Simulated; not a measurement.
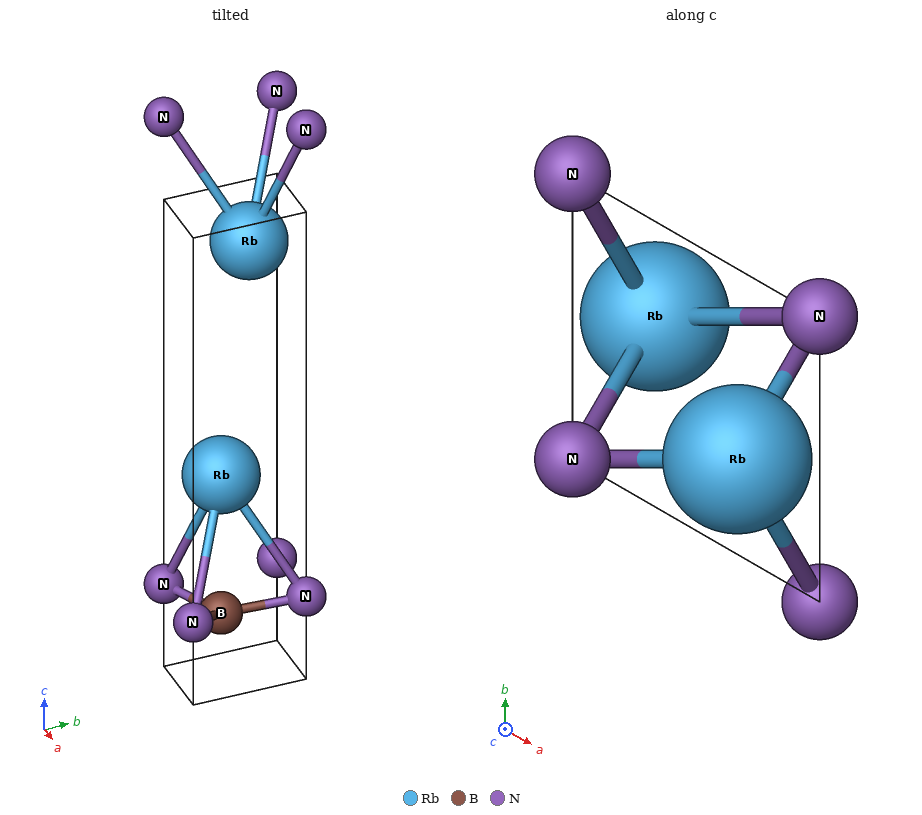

Structure drawing (ball-and-stick), viewed slightly off an axis and along the c axis. Thin lines show the conventional unit cell, with boundary atoms drawn in all their periodic places. Some atoms of the next cells are drawn as well. Cell: a = 3.00 Å, b = 3.00 Å, c = 9.66 Å, α = 90.00°, β = 90.00°, γ = 120.00°.

The structure was taken from a random cell made by a generator, so it need not be a real form of the compound. Earlier steps of the study, as a rule a relaxation of our own, may have changed the cell and positions, so they can lie some per cent off the listed ones. The program was used for an electronic-structure calculation on it.

> Characterise what is shown.

It has the composition Rb₂BN. It is primitive hexagonal, space group P3m1 (No. 156). In the cell are 2 Rb, 1 B, 1 N, which makes 1 formula unit.

The calculation: DFT PBE, scalar-relativistic, plane waves, PAW, with a basis cut at 420 eV, k-grid 18×18×6, Gaussian smearing of 0.1 eV, no spin polarisation.

> How large a gap does the method give, if there is one?

A metal: bands cross the Fermi level.

> How are the electrons shared out in a Bader analysis?

Rb +0.20 to +0.42 e; B +1.17 e; N -1.79 e.

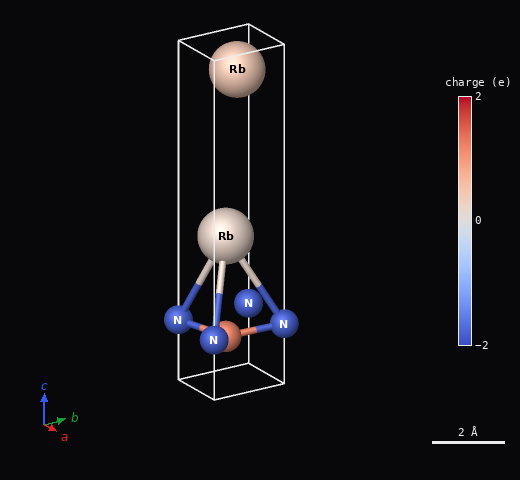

The atoms coloured by those charges. The run's cell of 4 atoms is drawn.

> Is the structure in equilibrium?

Yes. All forces vanish to within 0.01 eV/Å. The pressure is 0.0 GPa, close to zero.

Run time: the PBE single point behind this (4 atoms in its input) took 4.2 min of wall time on one thread of Arm Neoverse N1, with a peak memory of 0.65 GiB. Launch command: `dft run input.yaml --threads 1 --pin off --max-ram 2560MiB --backend cpu --events-out ev --progress --plain --runs-dir out`. The host was shared, and the program was a development build.
